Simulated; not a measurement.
# What GeF2 monolayer (1T) distorts into, part 2 of 3

Wanted: the energy along a soft mode of GeF2 monolayer (1T) and the structure at the end.

DFT PBEsol, scalar-relativistic, plane waves, PAW.

So far, highest frequency on the path or at a solved wavevector (cm⁻¹): step 2 (response at finite wavevector) 356. Also lowest frequency on the path (cm⁻¹): step 2 -207.

**5. Energy along the mode, all amplitudes (two of the runs are shown above)**

An imaginary frequency means negative curvature, so the energy should fall and then rise again as anharmonic terms take over.

Numbers from this step:

```yaml
depth_at_the_lowest_point_sampled: 64.88 meV/atom
largest_atomic_shift_at_that_point: 0.32 Å
```

Energy from the parent against largest atomic shift:

| largest atomic shift (Å) | energy from the parent (meV/atom) |
| --- | --- |
| 0.000 | 0 |
| 0.040 | -2.3 |
| 0.080 | -8.93 |
| 0.140 | -25.1 |
| 0.220 | -50.6 |
| 0.320 | -64.9 |
| 0.450 | 9.07 |

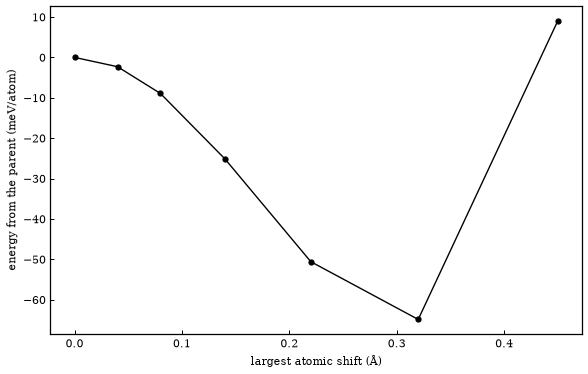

Energy from the parent against largest atomic shift.

Displacement at unit largest shift by atom:

| atom | x (Å) | y (Å) | z (Å) | size |
| --- | --- | --- | --- | --- |
| Ge1 | 0.50 | 0.00 | 0.00 | 0.50 |
| Ge2 | -0.50 | 0.00 | 0.00 | 0.50 |
| F3 | 1.00 | 0.00 | 0.00 | 1.00 |
| F4 | -1.00 | 0.00 | 0.00 | 1.00 |
| F5 | -1.00 | 0.00 | 0.00 | 1.00 |
| F6 | 1.00 | 0.00 | 0.00 | 1.00 |

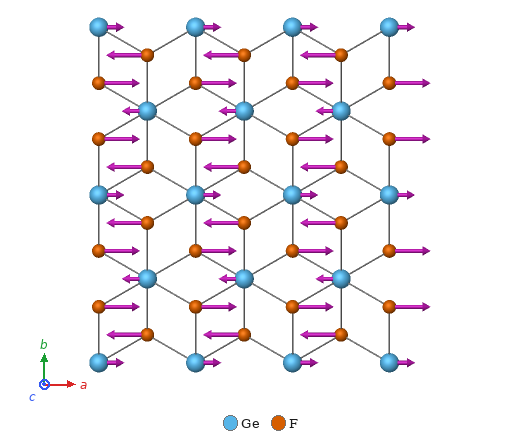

Displacement at unit largest shift as arrows, the longest 1 Å. 3×2×1 cells are drawn. Some periodic images of atoms are drawn too.

The lowest of the steps tried is at 0.32 Å, 64.9 meV/atom below the parent; the bottom of the well need not coincide with a step.

**6. Relaxing from the distorted cell**

Starting from the lowest point found, all atoms and the cell are let go, so that strain and other modes of the same symmetry can join in.

The input, input.yaml:

```yaml
crystal:
  lattice:
    - [3.5372703465, 0.0, 0.0]
    - [0.0, 6.1267319602, 0.0]
    - [0.0, 0.0, 27.6]
  atoms:
    - { symbol: Ge, position: [0.0450673887, 0.0, 0.3623188406] }
    - { symbol: Ge, position: [0.4549326113, 0.5, 0.3623188406] }
    - { symbol: F, position: [0.0904652369, 0.3333333333, 0.3974714677] }
    - { symbol: F, position: [0.4095347631, 0.8333333333, 0.3974714677] }
    - { symbol: F, position: [0.4095347631, 0.1666666667, 0.3271662134] }
    - { symbol: F, position: [1.0904652369, 0.6666666667, 0.3271662134] }
  periodic: [true, true, false]
kpoints:
  mp_grid: { grid: [6, 4, 1] }
hamiltonian:
  xc: pbesol
scf:
  occupations: { method: fixed }
output:
  forces: true
  stress: true
  eigenvalues: true
relax:
  adjacent_minimum: "off"
  f_tol: 0.002
  max_steps: 120
  cell: { stress_2d_tol: 0.005 }
```

Run with:

```sh
$ dft run input.yaml --threads 8 --pin off --max-ram 14336MiB --backend cpu --events-out ev --progress --plain --runs-dir out
```

Numbers of over 12 decimals in the logs are rounded to 6 here.

The log of the run:

```text
[...]
Crystal: 6 atoms, lattice volume = 598.145 Å³
Basis set: ecut = 420 eV, 11655 PW (Γ), exchange–correlation on 48×90×384 points (8 copies of the dense FFT grid, shifted against one another)
Bands: 34, of which v1, the nominal top of the filled ones, is band 28 counted from 1 (27 counted from 0)
Symmetry: 4 space group operations
[...]
k-points: 12 of 24
[...]
SCF iter   1: F=—  HF=-11708.871076 eV  |F-HF|=—  |Δ(HF+E_count)|=         —  Δρ=3.90e-3  dr2=6.36e-2  ethr=1.77e-3  ⟨swp⟩=5.4  Hψ=1584  notcnv=0  defer=45
[...]
SCF iter   8: F=-11708.865347 eV  HF=-11708.865347 eV  |F-HF|=4.87e-9  |Δ(HF+E_count)|=   4.54e-8  Δρ=2.94e-7  dr2=2.28e-10  ethr=8.90e-12  ⟨swp⟩=4.6  Hψ=1452  notcnv=0
SCF 1 converged in 8 iterations: F = -11708.865347 eV  dr2 = 2.28e-10
[...]
relax step   1: F+E_penalty+E_count = -11708.86534713 eV  Δ(F+E_penalty+E_count) = +0.000e0 eV  max|allowed force component| = 5.808e-1 eV/Å  Δτ_max = 0.0000 Å  P = +2.638 N/m  Ω = 598.145 Å³  fix = [c, alpha, beta]  reactions: c +0.000 N/m; alpha +0.000 N/m/rad  (8 SCF iters, dr2 threshold 1.00e-7 eV, accepted)
Crystal: 6 atoms, lattice volume = 618.632 Å³
Basis set: ecut = 420 eV, 12029 PW (Γ), exchange–correlation on 48×90×384 points (8 copies of the dense FFT grid, shifted against one another)
[...]
iter 1 solved again at ethr=1.19e-4 eV; its pass at ethr=3.10e-3 eV (dr2=6.67e-2 eV) is discarded
[...]
SCF iter   8: F=-11709.131965 eV  HF=-11709.131965 eV  |F-HF|=6.46e-10  |Δ(HF+E_count)|=   5.85e-9  Δρ=2.32e-7  dr2=1.61e-10  ethr=3.69e-11  ⟨swp⟩=2.0  Hψ=1080  notcnv=0
SCF 2 converged in 8 iterations: F = -11709.131965 eV  dr2 = 1.61e-10
relax step   2: F+E_penalty+E_count = -11709.13196522 eV  Δ(F+E_penalty+E_count) = -2.666e-1 eV  max|allowed force component| = 1.480e-1 eV/Å  Δτ_max = 0.0931 Å  P = +0.308 N/m  Ω = 618.632 Å³  energy of the carried Pulay correction = -1.099e-2 eV  fix = [c, alpha, beta]  reactions: c +0.000 N/m; alpha +0.000 N/m/rad  (8 SCF iters, dr2 threshold 6.00e-7 eV, accepted)
Crystal: 6 atoms, lattice volume = 630.613 Å³
Basis set: ecut = 420 eV, 12339 PW (Γ), exchange–correlation on 48×90×384 points (8 copies of the dense FFT grid, shifted against one another)
[...]
SCF iter   7: F=-11709.242823 eV  HF=-11709.242823 eV  |F-HF|=7.13e-8  |Δ(HF+E_count)|=   9.20e-7  Δρ=4.20e-6  dr2=6.32e-8  ethr=1.07e-9  ⟨swp⟩=16.2  Hψ=2392  notcnv=0
SCF 3 converged in 7 iterations: F = -11709.242823 eV  dr2 = 6.32e-8
relax step   3: F+E_penalty+E_count = -11709.24282334 eV  Δ(F+E_penalty+E_count) = -1.109e-1 eV  max|allowed force component| = 6.011e-1 eV/Å  Δτ_max = 0.1182 Å  P = -1.350 N/m  Ω = 630.613 Å³  energy of the carried Pulay correction = -1.725e-2 eV  fix = [c, alpha, beta]  reactions: c -0.000 N/m; alpha +0.000 N/m/rad  (7 SCF iters, dr2 threshold 6.00e-7 eV, accepted)
[... from here on, the SCF cycles and remarks between the steps are left out ...]
relax step   4: F+E_penalty+E_count = -11709.30834951 eV  Δ(F+E_penalty+E_count) = -6.553e-2 eV  max|allowed force component| = 2.837e-1 eV/Å  Δτ_max = 0.0384 Å  P = -1.051 N/m  Ω = 624.401 Å³  energy of the carried Pulay correction = -1.402e-2 eV  fix = [c, alpha, beta]  reactions: c -0.000 N/m; alpha +0.000 N/m/rad  (8 SCF iters, dr2 threshold 6.00e-7 eV, accepted)
relax step   5: F+E_penalty+E_count = -11709.35820639 eV  Δ(F+E_penalty+E_count) = -4.986e-2 eV  max|allowed force component| = 7.749e-2 eV/Å  Δτ_max = 0.0749 Å  P = -0.594 N/m  Ω = 612.208 Å³  energy of the carried Pulay correction = -7.587e-3 eV  fix = [c, alpha, beta]  reactions: c -0.000 N/m; alpha +0.000 N/m/rad  (8 SCF iters, dr2 threshold 6.00e-7 eV, accepted)
relax step   6: F+E_penalty+E_count = -11709.38508292 eV  Δ(F+E_penalty+E_count) = -2.688e-2 eV  max|allowed force component| = 9.747e-2 eV/Å  Δτ_max = 0.0439 Å  P = +0.350 N/m  Ω = 591.327 Å³  energy of the carried Pulay correction = +3.743e-3 eV  fix = [c, alpha, beta]  reactions: c -0.000 N/m; alpha -0.000 N/m/rad  (6 SCF iters, dr2 threshold 6.00e-7 eV, accepted)
relax step   7: F+E_penalty+E_count = -11709.38597823 eV  Δ(F+E_penalty+E_count) = -8.953e-4 eV  max|allowed force component| = 4.533e-3 eV/Å  Δτ_max = 0.0107 Å  P = -0.017 N/m  Ω = 595.611 Å³  energy of the carried Pulay correction = +1.386e-3 eV  fix = [c, alpha, beta]  reactions: c -0.000 N/m; alpha +0.000 N/m/rad  (4 SCF iters, dr2 threshold 5.94e-7 eV, accepted)
relax step   8: F+E_penalty+E_count = -11709.38673975 eV  Δ(F+E_penalty+E_count) = -7.615e-4 eV  max|allowed force component| = 1.223e-2 eV/Å  Δτ_max = 0.0024 Å  P = +0.022 N/m  Ω = 594.159 Å³  energy of the carried Pulay correction = +2.183e-3 eV  fix = [c, alpha, beta]  (6 SCF iters, dr2 threshold 1.28e-9 eV, rejected (line search))
relax step   9: F+E_penalty+E_count = -11709.38629305 eV  Δ(F+E_penalty+E_count) = -3.148e-4 eV  max|allowed force component| = 3.569e-4 eV/Å  Δτ_max = 0.0012 Å  P = -0.003 N/m  Ω = 595.073 Å³  energy of the carried Pulay correction = +1.681e-3 eV  fix = [c, alpha, beta]  reactions: c +0.000 N/m; alpha +0.000 N/m/rad  (8 SCF iters, accepted)
relax step  10: F+E_penalty+E_count = -11709.49058466 eV  Δ(F+E_penalty+E_count) = -1.043e-1 eV  max|allowed force component| = 6.285e-3 eV/Å  Δτ_max = 0.0000 Å  P = +0.827 N/m  Ω = 595.073 Å³  fix = [c, alpha, beta]  reactions: c -0.000 N/m; alpha +0.000 N/m/rad  stress off target by 1.69e0 N/m on what of the cell is left free  SCF on the basis re-selected at this cell (its energy is not comparable with the rows above)  (9 SCF iters)
relax step  11: F+E_penalty+E_count = -11709.52915001 eV  Δ(F+E_penalty+E_count) = -3.857e-2 eV  max|allowed force component| = 2.446e-2 eV/Å  Δτ_max = 0.0147 Å  P = +0.653 N/m  Ω = 603.469 Å³  energy of the carried Pulay correction = -4.842e-3 eV  fix = [c, alpha, beta]  reactions: c +0.000 N/m; alpha +0.000 N/m/rad  (7 SCF iters, dr2 threshold 6.00e-7 eV, accepted)
relax step  12: F+E_penalty+E_count = -11709.56076691 eV  Δ(F+E_penalty+E_count) = -3.162e-2 eV  max|allowed force component| = 3.815e-2 eV/Å  Δτ_max = 0.0210 Å  P = +0.315 N/m  Ω = 619.123 Å³  energy of the carried Pulay correction = -1.358e-2 eV  fix = [c, alpha, beta]  reactions: c -0.000 N/m; alpha +0.000 N/m/rad  (8 SCF iters, dr2 threshold 6.00e-7 eV, accepted)
[...]
relax step  37: F+E_penalty+E_count = -11709.67209314 eV  Δ(F+E_penalty+E_count) = -4.360e-3 eV  max|allowed force component| = 7.048e-4 eV/Å  Δτ_max = 0.0000 Å  P = +0.017 N/m  Ω = 702.699 Å³  fix = [c, alpha, beta]  reactions: c +0.000 N/m; alpha -0.000 N/m/rad  stress off target by 3.86e-2 N/m on what of the cell is left free  SCF on the basis re-selected at this cell (its energy is not comparable with the rows above)  (8 SCF iters)
relax step  38: F+E_penalty+E_count = -11709.67029474 eV  Δ(F+E_penalty+E_count) = +1.798e-3 eV  max|allowed force component| = 1.771e-3 eV/Å  Δτ_max = 0.0042 Å  P = +0.006 N/m  Ω = 706.915 Å³  energy of the carried Pulay correction = -2.024e-3 eV  fix = [c, alpha, beta]  reactions: c +0.000 N/m; alpha +0.000 N/m/rad  (7 SCF iters, dr2 threshold 2.62e-9 eV, accepted)
relax step  39: F+E_penalty+E_count = -11709.66992071 eV  Δ(F+E_penalty+E_count) = +3.740e-4 eV  max|allowed force component| = 3.688e-4 eV/Å  Δτ_max = 0.0006 Å  P = +0.000 N/m  Ω = 707.680 Å³  energy of the carried Pulay correction = -2.403e-3 eV  fix = [c, alpha, beta]  reactions: c -0.000 N/m; alpha +0.000 N/m/rad  (7 SCF iters, dr2 threshold 1.14e-10 eV, accepted)
relax step  40: F+E_penalty+E_count = -11709.67229242 eV  Δ(F+E_penalty+E_count) = -2.372e-3 eV  max|allowed force component| = 4.668e-4 eV/Å  Δτ_max = 0.0000 Å  P = +0.008 N/m  Ω = 707.680 Å³  fix = [c, alpha, beta]  reactions: c +0.000 N/m; alpha -0.000 N/m/rad  stress off target by 2.05e-2 N/m on what of the cell is left free  SCF on the basis re-selected at this cell (its energy is not comparable with the rows above)  (8 SCF iters)
relax step  41: F+E_penalty+E_count = -11709.67108013 eV  Δ(F+E_penalty+E_count) = +1.212e-3 eV  max|allowed force component| = 2.434e-3 eV/Å  Δτ_max = 0.0028 Å  P = +0.002 N/m  Ω = 710.370 Å³  energy of the carried Pulay correction = -1.281e-3 eV  fix = [c, alpha, beta]  reactions: c -0.000 N/m; alpha +0.000 N/m/rad  (7 SCF iters, dr2 threshold 7.36e-10 eV, accepted)
relax step  42: F+E_penalty+E_count = -11709.67097506 eV  Δ(F+E_penalty+E_count) = +1.051e-4 eV  max|allowed force component| = 5.222e-4 eV/Å  Δτ_max = 0.0003 Å  P = -0.002 N/m  Ω = 710.589 Å³  energy of the carried Pulay correction = -1.387e-3 eV  fix = [c, alpha, beta]  reactions: c +0.000 N/m; alpha -0.000 N/m/rad  (7 SCF iters, dr2 threshold 3.70e-10 eV, accepted)
relax step  43: F+E_penalty+E_count = -11709.67249967 eV  Δ(F+E_penalty+E_count) = -1.525e-3 eV  max|allowed force component| = 4.618e-4 eV/Å  Δτ_max = 0.0000 Å  P = +0.003 N/m  Ω = 710.589 Å³  fix = [c, alpha, beta]  reactions: c +0.000 N/m; alpha -0.000 N/m/rad  stress off target by 1.13e-2 N/m on what of the cell is left free  SCF on the basis re-selected at this cell (its energy is not comparable with the rows above)  (8 SCF iters)
relax step  44: F+E_penalty+E_count = -11709.67176522 eV  Δ(F+E_penalty+E_count) = +7.345e-4 eV  max|allowed force component| = 5.929e-4 eV/Å  Δτ_max = 0.0016 Å  P = +0.000 N/m  Ω = 712.210 Å³  energy of the carried Pulay correction = -7.588e-4 eV  fix = [c, alpha, beta]  reactions: c -0.000 N/m; alpha -0.000 N/m/rad  (7 SCF iters, dr2 threshold 2.23e-10 eV, accepted)
relax step  45: F+E_penalty+E_count = -11709.67262816 eV  Δ(F+E_penalty+E_count) = -8.629e-4 eV  max|allowed force component| = 6.009e-4 eV/Å  Δτ_max = 0.0000 Å  P = +0.003 N/m  Ω = 712.210 Å³  fix = [c, alpha, beta]  reactions: c +0.000 N/m; alpha -0.000 N/m/rad  stress off target by 8.05e-3 N/m on what of the cell is left free  SCF on the basis re-selected at this cell (its energy is not comparable with the rows above)  (8 SCF iters)
relax step  46: F+E_penalty+E_count = -11709.67216595 eV  Δ(F+E_penalty+E_count) = +4.622e-4 eV  max|allowed force component| = 5.802e-4 eV/Å  Δτ_max = 0.0010 Å  P = +0.000 N/m  Ω = 713.229 Å³  energy of the carried Pulay correction = -4.715e-4 eV  fix = [c, alpha, beta]  reactions: c +0.000 N/m; alpha -0.000 N/m/rad  (7 SCF iters, dr2 threshold 1.14e-10 eV, accepted)
relax step  47: F+E_penalty+E_count = -11709.67265806 eV  Δ(F+E_penalty+E_count) = -4.921e-4 eV  max|allowed force component| = 5.869e-4 eV/Å  Δτ_max = 0.0000 Å  P = +0.002 N/m  Ω = 713.229 Å³  fix = [c, alpha, beta]  reactions: c +0.000 N/m; alpha -0.000 N/m/rad  stress off target by 5.30e-3 N/m on what of the cell is left free  SCF on the basis re-selected at this cell (its energy is not comparable with the rows above)  (8 SCF iters)
relax step  48: F+E_penalty+E_count = -11709.67236765 eV  Δ(F+E_penalty+E_count) = +2.904e-4 eV  max|allowed force component| = 4.856e-4 eV/Å  Δτ_max = 0.0006 Å  P = +0.000 N/m  Ω = 713.867 Å³  energy of the carried Pulay correction = -2.939e-4 eV  fix = [c, alpha, beta]  reactions: c -0.000 N/m; alpha -0.000 N/m/rad  (7 SCF iters, dr2 threshold 4.93e-11 eV, accepted)
[...]
SCF iter   7: F=-11709.672647 eV  HF=-11709.672647 eV  |F-HF|=1.35e-10  |Δ(HF+E_count)|=   3.04e-8  Δρ=5.33e-9  dr2=2.03e-13  ethr=1.00e-12  ⟨swp⟩=19.3  Hψ=2571  notcnv=0
SCF 49 converged in 7 iterations: F = -11709.672647 eV  dr2 = 2.03e-13
relax step  49: F+E_penalty+E_count = -11709.67264747 eV  Δ(F+E_penalty+E_count) = -2.798e-4 eV  max|allowed force component| = 4.940e-4 eV/Å  Δτ_max = 0.0000 Å  P = +0.001 N/m  Ω = 713.867 Å³  fix = [c, alpha, beta]  reactions: c +0.000 N/m; alpha -0.000 N/m/rad  stress off target by 3.32e-3 N/m on what of the cell is left free  SCF on the basis re-selected at this cell (its energy is not comparable with the rows above)  (7 SCF iters)
[...]
SCF converged after 7 iterations
Free energy (F): -11709.672647 eV
[...]
Internal energy: -11709.672647 eV  (E = F + TS)
E sigma→0 (E₀):  -11709.672647 eV
Fermi energy:    -7.024987 eV
[...]
--- Forces (eV/Å), atoms counted from 1 ---
  atom   1  Ge    -0.00049401     0.00000000     0.00000000
  atom   2  Ge     0.00049401     0.00000000     0.00000000
  atom   3  F     -0.00031310    -0.00030333     0.00021451
  atom   4  F      0.00031310    -0.00030333     0.00021451
  atom   5  F      0.00031310     0.00030333    -0.00021451
  atom   6  F     -0.00031310     0.00030333    -0.00021451
  max |Σ_I F_I| component: 0.00e0 eV/Å
--- 2D stress c σ (N/m, compression-positive) ---
        0.003322      -0.000000      -0.000000
       -0.000000      -0.000586       0.000000
       -0.000000       0.000000      -0.000000
  P = ½ c Tr σ = 0.0014 N/m
--- Band table (eV; the first three rows and the last of 12) ---
  k-point 0: bands = [... 24 lower, -10.0010, -9.6976, -9.2128, -7.0250, -3.2395, -2.1023, -0.8190 (-0.8190°), -0.2801, ... 2 higher]
  k-point 1: bands = [... 24 lower, -9.8773, -9.8753, -8.8683, -7.3828, -2.8504, -2.0048, -0.8384 (-0.8384°), -0.6116 (-0.6116°), ... 2 higher]
  k-point 2: bands = [... 24 lower, -9.8235, -9.8235, -8.1538, -8.1538, -2.0388, -2.0388, -1.2832, -1.2832, ... 2 higher]
  k-point 11: bands = [... 24 lower, -9.8063, -9.8063, -7.7602, -7.7602, -2.1801, -2.1801, -1.4819, -1.4819, ... 2 higher]
  ° read free of the cell's end (the report's vacuum.weakly_bound_levels)
--- Relaxed structure (38 steps of the walk, 36 accepted, 11 SCFs on fresh bases) ---
  F+E_penalty+E_count = -11709.67264747 eV   max|allowed force component| = 4.940e-4 eV/Å   (the final SCF, on the basis selected at the relaxed cell)
  cell:  # Å, volume = 713.8671 Å³
    - [4.928901, 0, 0]
    - [0, 5.247569, 0]
    - [0, 0, 27.6]
  atoms:
    - { symbol: Ge, position: [0.060871, -1.2977254404485119e-19, 0.362319] }
    - { symbol: Ge, position: [0.439129, 0.5, 0.362319] }
    - { symbol: F, position: [0.171851, 0.345185, 0.401348] }
    - { symbol: F, position: [0.328149, 0.845185, 0.401348] }
    - { symbol: F, position: [0.328149, 0.154815, 0.323290] }
    - { symbol: F, position: [1.171851, 0.654815, 0.323290] }
```

The job ended after 85 s (8 threads of Intel Xeon 6975P-C (Granite Rapids), shared host; peak memory 1.7 GiB).

Step by step (22 of 49):

| step | energy less that of the first step (eV) | largest force component (eV/Å) | volume (Å³) |
| --- | --- | --- | --- |
| 1 | 0.0000 | 0.5808 | 598.14 |
| 3 | -0.3775 | 0.6011 | 630.61 |
| 6 | -0.5197 | 0.0975 | 591.33 |
| 8 | -0.5214 | 0.0122 | 594.16 |
| 10* | -0.6252 | 0.0063 | 595.07 |
| 12 | -0.6954 | 0.0381 | 619.12 |
| 15 | -0.6993 | 0.0069 | 627.82 |
| 17* | -0.7490 | 0.0041 | 627.96 |
| 19 | -0.7612 | 0.0243 | 656.30 |
| 22 | -0.7577 | 0.0013 | 661.37 |
| 24 | -0.7925 | 0.0305 | 668.29 |
| 26 | -0.7874 | 0.0103 | 681.63 |
| 28* | -0.8023 | 0.0019 | 681.84 |
| 31 | -0.8006 | 0.0027 | 689.42 |
| 33 | -0.7980 | 0.0011 | 694.66 |
| 35 | -0.8047 | 0.0002 | 697.69 |
| 38 | -0.8049 | 0.0018 | 706.92 |
| 40* | -0.8069 | 0.0005 | 707.68 |
| 42 | -0.8056 | 0.0005 | 710.59 |
| 44 | -0.8064 | 0.0006 | 712.21 |
| 47* | -0.8073 | 0.0006 | 713.23 |
| 49* | -0.8073 | 0.0005 | 713.87 |

Relaxation steps marked * repeat the geometry before them on a plane-wave basis chosen anew for their cell, so energy and pressure can jump there. Other such steps can lie between the rows shown. Relaxation steps 8, 30 were tried and not accepted.

Forces are held to the 4 operations that the run works with; a distortion that breaks them can't arise in this run.

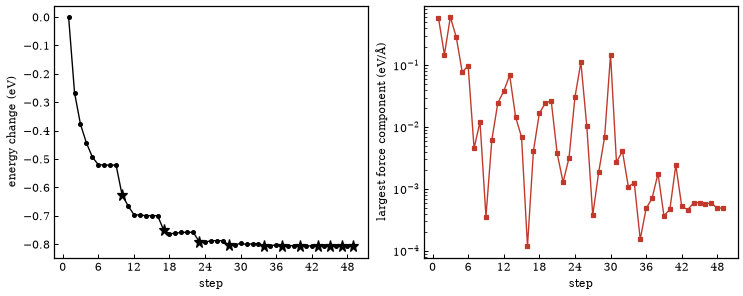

Energy and largest force along the relaxation. Stars mark steps on a basis chosen anew.

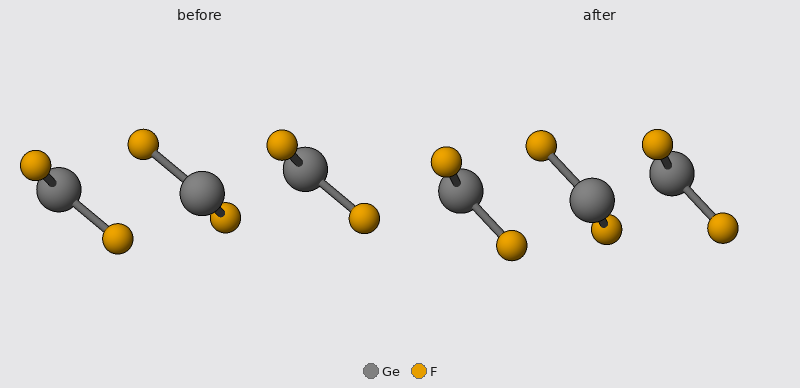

The structure before and after the relaxation, drawn at the same scale.

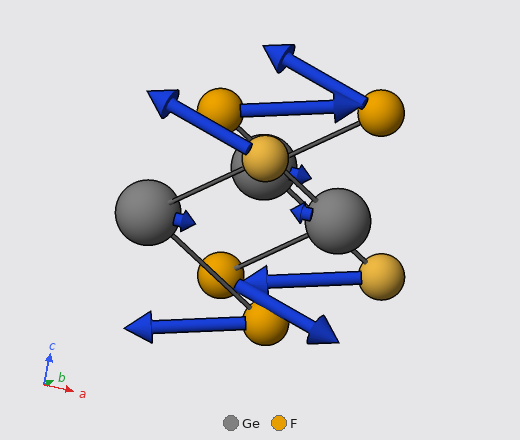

Displacements in the relaxation, exaggerated, measured against the changing cell; the longest in the cell stands for 0.42 Å. Some periodic images of atoms are drawn too.

| cell as run | before | after | change |
| --- | --- | --- | --- |
| a (Å) | 3.537 | 4.929 | +39.3 % |
| b (Å) | 6.127 | 5.248 | -14.3 % |

The atoms that moved most (Å, along periodic axes as changes of fractional coordinates times the final cell, across vacuum about the mean position):

| atom | dx | dy | dz | length |
| --- | --- | --- | --- | --- |
| F5 | -0.401 | -0.062 | -0.107 | 0.420 |
| F3 | 0.401 | 0.062 | 0.107 | 0.420 |
| F6 | 0.401 | -0.062 | -0.107 | 0.420 |
| F4 | -0.401 | 0.062 | 0.107 | 0.420 |
| Ge2 | -0.078 | 0.000 | 0.000 | 0.078 |
| Ge1 | 0.078 | 0.000 | 0.000 | 0.078 |

Final coordinates:

```xyz
6
Lattice="4.9289 0.0000 0.0000 0.0000 5.2476 0.0000 0.0000 0.0000 27.6000" Properties=species:S:1:pos:R:3
Ge    0.3000    0.0000   10.0000
Ge    2.1644    2.6238   10.0000
F     0.8470    1.8114   11.0772
F     1.6174    4.4352   11.0772
F     1.6174    0.8124    8.9228
F     5.7759    3.4362    8.9228
```

This step gave:

```
gap on the k-mesh : 3.786 eV
area per atom     : 4.311 Å²
```

The distorted start has space group P2/c; the relaxation ends in P2/c.

[end of part 2 of 3]

[Logs are printed without paths, hosts, clocks, repeated set-up lines and the standing remarks that a program may print on its own settings, such as how far it seeks lower states.]

[Hosts, paths, dates, database ids (printed as entryN), source tags and the programs' standing remarks are cut or masked in the printed files.]
